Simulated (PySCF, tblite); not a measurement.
**C4H8BClO: geometry, infrared bands and NMR shifts**

Wanted: the infrared bands and NMR shifts of C4H8BClO (`C=CB(Cl)OCC`), by calculation.

The runs use tblite 0.8.0 and PySCF 2.14.0, with density-fitted response routines of our own; the level of theory stands in each step. All values are computed, except where a source is named. Atoms count from 0, in the outputs and in this text.

### Step 1. The molecule as given

15 atoms, charge 0, multiplicity 1; geometry from: force field or distance geometry start.

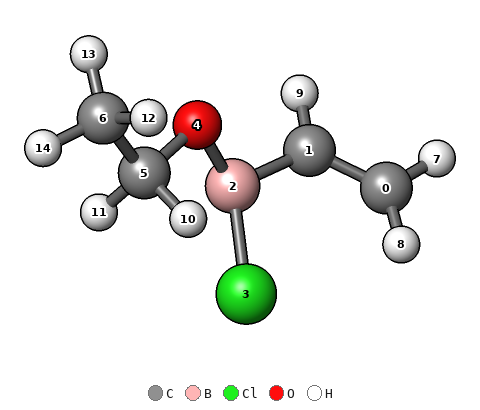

The starting geometry (carbon grey, boron pink, chlorine green, oxygen red, hydrogen white), atoms numbered; sticks join atoms by distance.

### Step 2. Relaxing the molecule with GFN2-xTB

What the job is given:

```
{"job": {"kind": "relax", "xc": "GFN2-xTB", "basis": "xTB"}, "charge": 0, "multiplicity": 1}
C      3.082600     0.303100     0.480700
C      2.096800     0.868700    -0.242800
B      0.862300     0.064000    -0.736100
Cl     1.012500    -1.762500    -0.599000
O     -0.423800     0.600000    -0.251100
C     -1.365400    -0.399800    -0.509000
C     -2.747300     0.016000    -0.060100
H      3.907300     0.944100     0.792600
H      3.103800    -0.729400     0.777700
H      2.139700     1.914800    -0.490100
H     -1.048300    -1.271500     0.139000
H     -1.323100    -0.763200    -1.550200
H     -2.846000    -0.310900     1.030100
H     -2.925500     1.085500    -0.191800
H     -3.529900    -0.550800    -0.623000
```

Command:

```sh
$ OMP_NUM_THREADS=1 python probes_run.py task.json out
```

The driver reads the jobs from task.json and runs them one after another.

Standard output:

```text
step      E/eV     max force
  0    -611.68279    4.289
  1    -612.22305    2.599
  2    -612.44320    3.453
  3    -612.60720    1.080
  4    -612.68577    0.625
  5    -612.73201    0.634
  6    -612.77172    0.683
  7    -612.81925    0.639
  8    -612.85409    0.612
  9    -612.88577    0.563
 10    -612.90980    0.302
 11    -612.92486    0.294
 12    -612.93971    0.369
 13    -612.95623    0.408
 14    -612.96937    0.341
 15    -612.97997    0.263
 16    -612.98997    0.293
 17    -613.00082    0.372
 18    -613.01183    0.327
 19    -613.02111    0.314
 20    -613.02960    0.274
 21    -613.03849    0.301
 22    -613.04697    0.271
 23    -613.05463    0.269
 24    -613.06203    0.263
 25    -613.06832    0.200
 26    -613.07315    0.160
 27    -613.07715    0.161
 28    -613.08079    0.166
 29    -613.08427    0.181
 30    -613.08744    0.160
 31    -613.09011    0.142
 32    -613.09260    0.166
 33    -613.09520    0.160
 34    -613.09774    0.141
 35    -613.10028    0.134
 36    -613.10264    0.130
 37    -613.10439    0.124
 38    -613.10560    0.112
 39    -613.10668    0.093
 40    -613.10791    0.101
 41    -613.10908    0.120
 42    -613.10995    0.099
 43    -613.11078    0.069
 44    -613.11197    0.086
 45    -613.11378    0.164
 46    -613.11602    0.216
 47    -613.11826    0.198
 48    -613.12046    0.120
 49    -613.12319    0.135
 50    -613.12666    0.159
 51    -613.12928    0.163
 52    -613.13086    0.114
 53    -613.13234    0.087
 54    -613.13329    0.087
 55    -613.13413    0.106
 56    -613.13558    0.137
 57    -613.13668    0.108
 58    -613.13757    0.061
 59    -613.13815    0.069
 60    -613.13865    0.081
 61    -613.13917    0.080
 62    -613.13965    0.048
 63    -613.14003    0.048
 64    -613.14036    0.061
 65    -613.14078    0.058
 66    -613.14128    0.056
 67    -613.14167    0.044
 68    -613.14194    0.041
 69    -613.14218    0.039
 70    -613.14252    0.044
 71    -613.14304    0.059
 72    -613.14367    0.088
 73    -613.14430    0.083
 74    -613.14489    0.064
 75    -613.14552    0.065
 76    -613.14627    0.067
 77    -613.14713    0.096
 78    -613.14795    0.087
 79    -613.14850    0.063
 80    -613.14876    0.036
 81    -613.14892    0.047
 82    -613.14905    0.031
 83    -613.14929    0.029
 84    -613.14943    0.026
 85    -613.14956    0.022
 86    -613.14963    0.021
 87    -613.14969    0.019
 88    -613.14974    0.017
 89    -613.14979    0.017
 90    -613.14984    0.019
 91    -613.14989    0.022
 92    -613.14997    0.023
 93    -613.15009    0.026
 94    -613.15023    0.032
 95    -613.15037    0.033
 96    -613.15055    0.032
 97    -613.15080    0.040
 98    -613.15114    0.045
 99    -613.15146    0.048
100    -613.15171    0.043
101    -613.15187    0.033
102    -613.15200    0.026
103    -613.15214    0.019
104    -613.15224    0.019
105    -613.15231    0.019
106    -613.15235    0.019
107    -613.15239    0.016
108    -613.15244    0.012
109    -613.15248    0.010
```

Step by step: (not every step is listed)

| step | energy from step 0 (eV) | largest force (eV/Å) |
| --- | --- | --- |
| 0 | 0.0000 | 4.2888 |
| 1 | -0.5403 | 2.5987 |
| 2 | -0.7604 | 3.4533 |
| 3 | -0.9244 | 1.0802 |
| 4 | -1.0030 | 0.6246 |
| 5 | -1.0492 | 0.6342 |
| 6 | -1.0889 | 0.6826 |
| 7 | -1.1365 | 0.6394 |
| 8 | -1.1713 | 0.6118 |
| 17 | -1.3180 | 0.3722 |
| 26 | -1.3904 | 0.1601 |
| 35 | -1.4175 | 0.1338 |
| 44 | -1.4292 | 0.0857 |
| 53 | -1.4496 | 0.0873 |
| 62 | -1.4569 | 0.0480 |
| 71 | -1.4603 | 0.0594 |
| 80 | -1.4660 | 0.0364 |
| 89 | -1.4670 | 0.0174 |
| 98 | -1.4684 | 0.0448 |
| 104 | -1.4695 | 0.0188 |
| 105 | -1.4695 | 0.0194 |
| 106 | -1.4696 | 0.0189 |
| 107 | -1.4696 | 0.0158 |
| 108 | -1.4697 | 0.0122 |
| 109 | -1.4697 | 0.0098 |

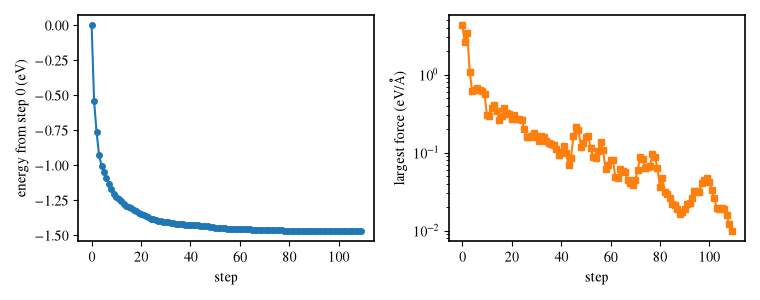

Energy and force, step by step.

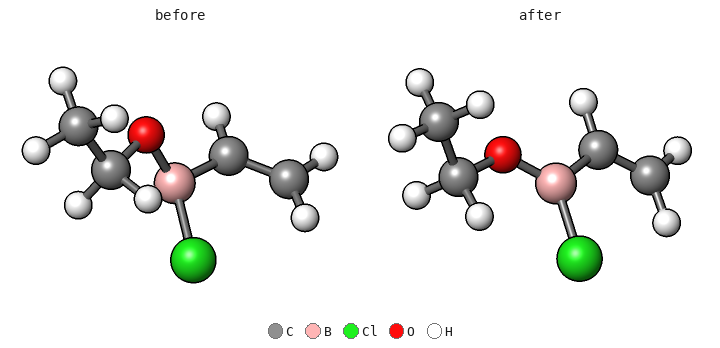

Before and after, at one scale.

Close pairs (by a distance rule), those that changed most:

| bond | before (Å) | after (Å) | change (Å) |
| --- | --- | --- | --- |
| B2–O4 | 1.475 | 1.323 | -0.152 |
| B2–Cl3 | 1.838 | 1.760 | -0.078 |
| C6–H12 | 1.142 | 1.087 | -0.056 |
| C5–H10 | 1.132 | 1.096 | -0.036 |
| C6–H14 | 1.118 | 1.086 | -0.032 |
| O4–C5 | 1.397 | 1.416 | +0.019 |
| C0–C1 | 1.347 | 1.329 | -0.018 |
| C0–H7 | 1.090 | 1.078 | -0.012 |

The next job starts from the end point, and lists it.

### Step 3. Vibrational analysis with GFN2-xTB

What the job is given:

```
{"job": {"kind": "ir", "xc": "GFN2-xTB", "basis": "xTB"}, "charge": 0, "multiplicity": 1}
C      3.267681     0.472405     0.347591
C      1.999842     0.792933     0.111607
B      0.850893    -0.231388    -0.155158
Cl     1.177768    -1.956510    -0.031924
O     -0.351956     0.218653    -0.474581
C     -1.515016    -0.538846    -0.755079
C     -2.717516     0.099111    -0.074415
H      4.031469     1.213705     0.520805
H      3.590092    -0.556635     0.373972
H      1.726709     1.840903     0.092899
H     -1.382641    -1.573610    -0.419284
H     -1.648782    -0.537977    -1.843223
H     -2.596932     0.072800     1.005373
H     -2.816540     1.134901    -0.387598
H     -3.619485    -0.442456    -0.344208
```

Standard output:

```text
mode    cm-1     km/mol
  1      -8.1      0.10
  2      65.7      0.68
  3     120.0      0.96
  4     149.3      1.06
  5     176.4      3.94
  6     219.8      1.95
  7     315.8      1.22
  8     382.0      5.39
  9     392.3      6.49
 10     481.6      8.58
 11     537.0      3.00
 12     624.4     45.01
 13     826.1     13.85
 14     884.6     88.84
 15     932.1     10.16
 16     944.1     49.04
 17    1038.0     17.35
 18    1052.8     53.27
 19    1078.0     10.70
 20    1102.7     22.66
 21    1147.6     23.95
 22    1246.7     53.67
 23    1268.0     36.58
 24    1310.0    197.19
 25    1351.6    163.98
 26    1400.6      2.80
 27    1410.1     36.30
 28    1465.9      3.50
 29    1476.2      4.29
 30    1492.2      4.27
 31    1660.7     25.65
 32    2915.3     29.25
 33    2929.9     28.22
 34    3048.9     22.82
 35    3049.8     25.46
 36    3052.3     18.57
 37    3054.7     27.60
 38    3086.3     17.66
 39    3110.4     53.14
```

Which atoms move in the most intense modes:

| cm⁻¹ | km/mol | atoms |
| --- | --- | --- |
| 624 | 45.0 | B2 38 %, C1 26 %, H7 18 %, H8 12 % |
| 885 | 88.8 | B2 22 %, O4 20 %, H14 16 %, C5 12 % |
| 944 | 49.0 | B2 27 %, H7 17 %, H14 10 % |
| 1053 | 53.3 | H9 17 %, B2 16 %, H8 13 %, C1 13 % |
| 1247 | 53.7 | H11 39 %, H10 25 % |
| 1310 | 197.2 | H10 28 %, B2 19 %, C5 14 %, O4 13 % |
| 1352 | 164.0 | B2 24 %, H11 21 %, O4 18 %, H10 16 % |
| 3110 | 53.1 | H8 50 %, H7 38 % |

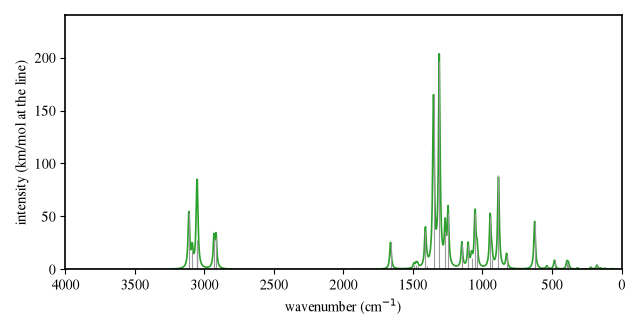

The infrared spectrum from these modes, unscaled. Lines are broadened to a width of 14 cm⁻¹ (Lorentzian).

### Step 4. Nuclear shieldings: PBE0/pcSseg-1

Same as in step 3 but for these lines:

```diff
@@ -1,2 +1,2 @@
-{"job": {"kind": "ir", "xc": "GFN2-xTB", "basis": "xTB"}, "charge": 0, "multiplicity": 1}
+{"job": {"kind": "nmr", "xc": "PBE0", "basis": "pcSseg-1"}, "charge": 0, "multiplicity": 1}
 C      3.267681     0.472405     0.347591
```

With the program's defaults for keys left out, this is: GIAO PBE0/pcSseg-1 NMR shielding, non-relativistic, gas phase.

Standard output:

```text
coarse grid: 13104 points
cycle   1  E = -716.9552090650  dE =  7.818e-01  |g| = 6.128e-01  |ddm| = 3.288e+00
cycle   2  E = -716.8809791623  dE =  7.423e-02  |g| = 8.936e-01  |ddm| = 1.008e+00
cycle   3  E = -717.0278738141  dE = -1.469e-01  |g| = 1.384e-01  |ddm| = 6.528e-01
cycle   4  E = -717.0318551562  dE = -3.981e-03  |g| = 2.957e-02  |ddm| = 1.208e-01
cycle   5  E = -717.0320320725  dE = -1.769e-04  |g| = 1.089e-02  |ddm| = 2.861e-02
cycle   6  E = -717.0320587289  dE = -2.666e-05  |g| = 4.480e-03  |ddm| = 1.207e-02
cycle   7  E = -717.0320636508  dE = -4.922e-06  |g| = 1.030e-03  |ddm| = 3.640e-03
final grid: 121976 points
cycle   8  E = -717.0823493740  dE = -3.245e-05  |g| = 1.159e-02  |ddm| = 2.414e-02
cycle   9  E = -717.0823220651  dE =  2.731e-05  |g| = 1.701e-02  |ddm| = 1.619e-02
cycle  10  E = -717.0823754475  dE = -5.338e-05  |g| = 1.834e-03  |ddm| = 1.000e-02
cycle  11  E = -717.0823761586  dE = -7.111e-07  |g| = 2.920e-04  |ddm| = 1.551e-03
cycle  12  E = -717.0823761743  dE = -1.572e-08  |g| = 9.665e-05  |ddm| = 2.743e-04
cycle  13  E = -717.0823761762  dE = -1.846e-09  |g| = 4.471e-05  |ddm| = 9.868e-05
cycle  14  E = -717.0823761767  dE = -5.191e-10  |g| = 7.573e-06  |ddm| = 3.919e-05
converged SCF energy = -717.0823761767

GIAO shielding tensors (ppm)
atom      isotropic    diamagn.    paramagn.     s11        s22        s33       span
  0 C       36.717     253.390    -216.673    -93.556     35.634    168.074    261.629
  1 C       44.362     258.900    -214.538    -70.919     36.799    167.207    238.126
  2 B       67.283     195.271    -127.988     53.713     65.792     82.344     28.630
  3 Cl     864.419    1150.889    -286.470    611.284    936.842   1045.132    433.848
  4 O      145.875     398.168    -252.293    -17.333    158.307    296.651    313.984
  5 C      120.757     243.354    -122.597     88.625    108.914    164.734     76.109
  6 C      167.813     246.923     -79.110    151.066    166.746    185.626     34.560
  7 H       25.070      28.122      -3.052     22.247     24.734     28.229      5.981
  8 H       24.965      31.503      -6.538     21.051     23.701     30.143      9.092
  9 H       25.314      32.608      -7.294     22.991     24.188     28.764      5.773
 10 H       26.769      30.628      -3.859     20.841     28.178     31.289     10.448
 11 H       27.551      29.117      -1.566     22.811     27.312     32.531      9.720
 12 H       30.375      29.999       0.376     26.547     29.089     35.489      8.942
 13 H       29.980      29.098       0.882     26.133     28.117     35.689      9.555
 14 H       30.626      27.095       3.531     26.597     27.713     37.568     10.971
```

Wall time 50 s (1 thread of Arm Neoverse N1, shared host); peak memory 0.74 GiB.

The references, computed at this level on geometries of the same kind, shield at (ppm): 1H TMS 31.72, 13C TMS 186.9, 17O H2O 336.1, 11B BF3·OEt2 100.1, 35Cl HCl 950. Their shielding less the atom's gives the shift. The references are single molecules in the gas phase, so shifts against H2O, NH3, PH3, H3PO4 or CFCl3 are not on the usual liquid scales and can be off by tens of ppm. Atoms listed in one row are averaged.

| atoms | environment | σ (ppm) | δ (ppm) | δ scaled to CDCl3 |
| --- | --- | --- | --- | --- |
| C0 | terminal =CH2 carbon | 36.7 | 150.2 | 144.7 |
| C1 | alkene CH | 44.4 | 142.6 | 137.2 |
| C5 | sp3 CH2 bonded to O | 120.8 | 66.2 | 62.7 |
| C6 | methyl carbon | 167.8 | 19.1 | 16.7 |
| H8 | hydrogen on a terminal =CH2 carbon | 24.97 | 6.75 | 6.47 |
| H7 | hydrogen on a terminal =CH2 carbon | 25.07 | 6.65 | 6.37 |
| H9 | hydrogen on an alkene CH | 25.31 | 6.40 | 6.14 |
| H10, H11 | hydrogen on an sp3 CH2 bonded to O | 27.16 | 4.56 | 4.40 |
| H12, H13, H14 | hydrogen on a methyl carbon | 30.33 | 1.39 | 1.42 |
| B2 | boron bonded to C, Cl, O | 67.3 | 32.8 | – |
| Cl3 | chlorine bonded to B | 864 | 85 | – |
| O4 | oxygen bonded to C, B | 145.9 | 190.2 | – |

The scaled column applies a straight-line fit of computed shieldings to shifts measured in CDCl3, with any fitted terms for Cl, Br or S neighbours (root-mean-square error 0.16 ppm for H, 1.9 ppm for C).

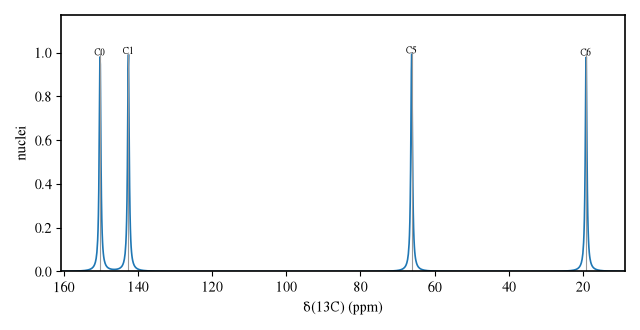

13C lines at the computed shifts, without couplings. Lines are broadened to a width of 0.52 ppm (Lorentzian).

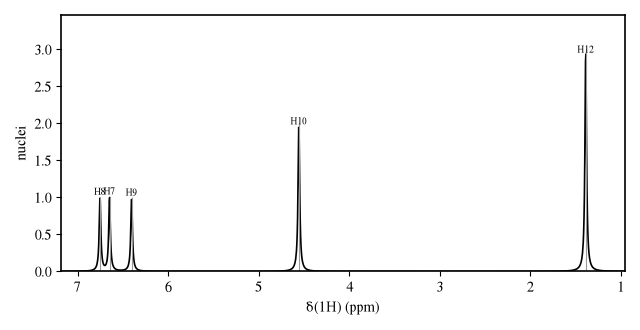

1H lines at the computed shifts, without couplings. Lines are broadened to a width of 0.02 ppm (Lorentzian).

The run also stored atomic charges by several schemes (e):

| atoms | Mulliken | IAO | Hirshfeld | ESP fit |
| --- | --- | --- | --- | --- |
| C0 | -0.14 | -0.25 | -0.07 | -0.31 |
| C1 | -0.40 | -0.29 | -0.13 | -0.26 |
| B2 | 0.58 | 0.31 | 0.20 | 0.45 |
| Cl3 | -0.28 | -0.13 | -0.08 | -0.21 |
| O4 | -0.46 | -0.36 | -0.15 | -0.43 |
| C5 | 0.01 | -0.04 | 0.02 | 0.41 |
| C6 | -0.29 | -0.42 | -0.12 | -0.37 |

ESP fit charges:

C0 -0.31; C1 -0.26; B2 0.45; Cl3 -0.21; O4 -0.43; C5 0.41; C6 -0.37; H7 0.17; H8 0.15; H9 0.14; H10 -0.03; H11 0.00; H12 0.12; H13 0.10; H14 0.09

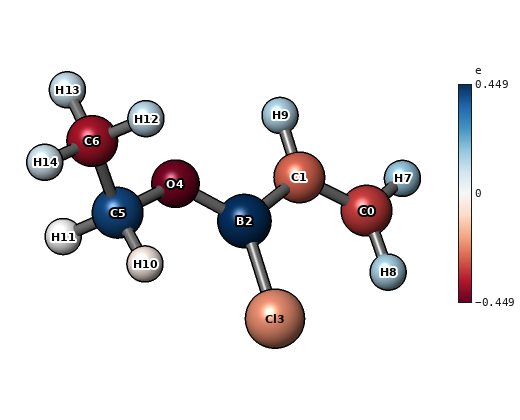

ESP fit charges, as colours on the atoms.

Mayer bond orders: C0–C1 1.96, C1–B2 0.97, B2–Cl3 1.01, B2–O4 1.28, O4–C5 0.84, C5–C6 1.07.

The fields below are evaluated on a grid from the run's orbitals.

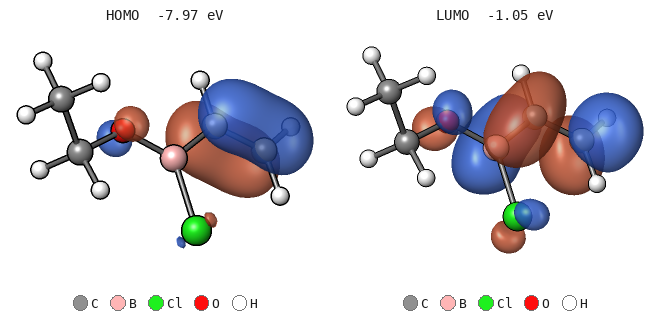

PBE0/pcSseg-1 orbitals near the gap, drawn at the value that encloses 70 % of each; the two colours are the two signs.

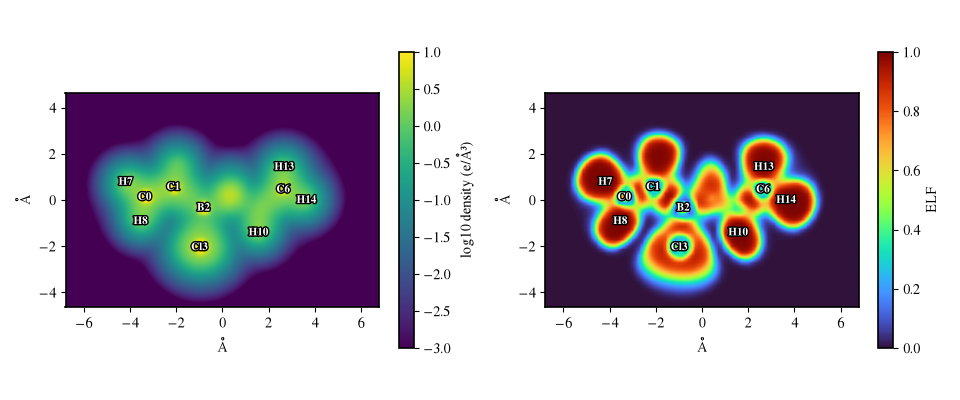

Density (left) and ELF (right) in a plane through or near 10 of the atoms.

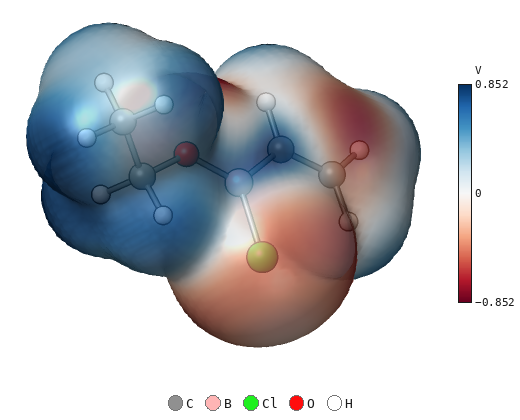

The potential that a unit positive charge feels on the 0.002 e/bohr³ surface, from -0.85 V near O4 to 0.84 V near H11.

### Step 5. Summary of results

| quantity | value |
| --- | --- |
| strongest single infrared mode (GFN2-xTB) | 1310 cm⁻¹, 197 km/mol |
| zero-point energy (GFN2-xTB) | 72.6 kcal/mol |
| 13C shifts against TMS (PBE0/pcSseg-1) | 150.2, 142.6, 66.2, 19.1 ppm |
| 1H shifts against TMS (PBE0/pcSseg-1, means over atoms taken as alike) | 6.75, 6.65, 6.40, 4.56, 1.39 ppm |
| 11B shifts against BF3·OEt2 (PBE0/pcSseg-1) | 32.8 ppm |
| 35Cl shifts against HCl (PBE0/pcSseg-1) | 85 ppm |
| 17O shifts against H2O (PBE0/pcSseg-1) | 190.2 ppm |
| surface potential, least and greatest | -0.85 V and 0.84 V |

In words: The optimisation took 109 steps and gained 1.470 eV; among the close pairs (by a distance rule), B2–O4 changed most, from 1.475 to 1.323 Å. The lowest mode is slightly imaginary (8i cm⁻¹), a soft motion within the noise of the Hessian, so the minimum is not strictly shown. The strongest single mode, at 1310 cm⁻¹, is spread over several atoms, H10, B2, C5, O4 among them. GFN2-xTB is a fitted tight-binding method: band positions and strengths are rough. Its intensities can rank the bands wrongly. The most deshielded carbon is C0 (terminal =CH2 carbon), at 150.2 ppm: the olefinic region. At PBE0/pcSseg-1: The largest span, 434 ppm, is at Cl3, where the paramagnetic term is -286 ppm. At PBE0/pcSseg-1, counted by nearest atom on the grid, the HOMO lies on C0, C1 about 37 % each, the LUMO on B2 27 %; C0 26 %.
